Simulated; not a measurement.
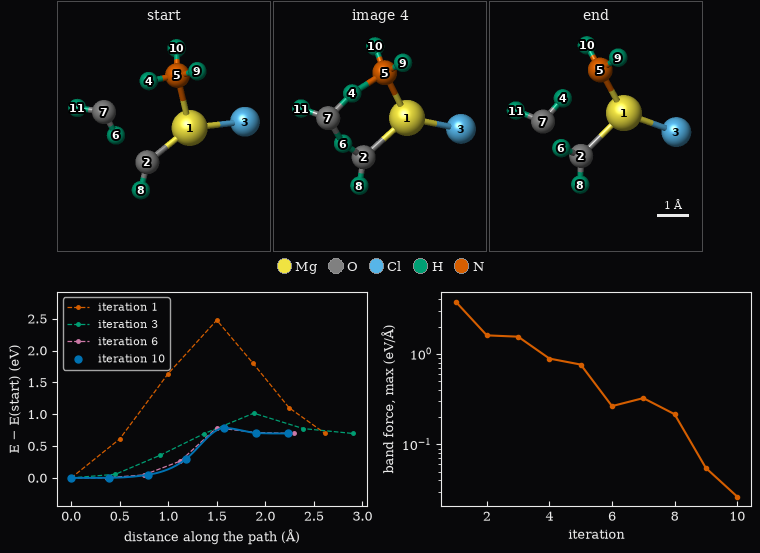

A search for the minimum-energy path of MgNH$_{6}$O$_{2}$Cl by the nudged elastic band. Images are numbered from 0 (start) to 6 (end). The plot follows the band through its iterations. The picture is a ball-and-stick view, seen at a tilt.

Method: RKS BHLYP-D4/def2-SVP. Run with 5 movable images; climbing image; force threshold 0.05 eV/Å; iteration limit 60; starting path through a guess of the saddle point.

How did the profile develop, and is the result final?

The result is final at these settings. The band converged in 10 iterations. The largest component of the band force went from 3.8 to 0.026 eV/Å. The climbing image converged on the top of the path. Its vibrational analysis gives one imaginary mode (1070i cm⁻¹), as a transition state must have. The first iteration put the highest image at 2.48 eV. The highest point, image 4, lies 0.78 eV above the start and 0.09 eV above the end; the end is at +0.70 eV relative to the start.

Wall-clock times: BHLYP-D4/def2-SVP vibrational analysis, 97 s; BHLYP-D4/def2-SVP path search (11 atoms), 2 min. They ran on 2 threads of Intel Xeon Platinum 8488C (Sapphire Rapids). The times give a sense of scale, and aren't a controlled comparison. The hosts were shared, and the program was a development build.
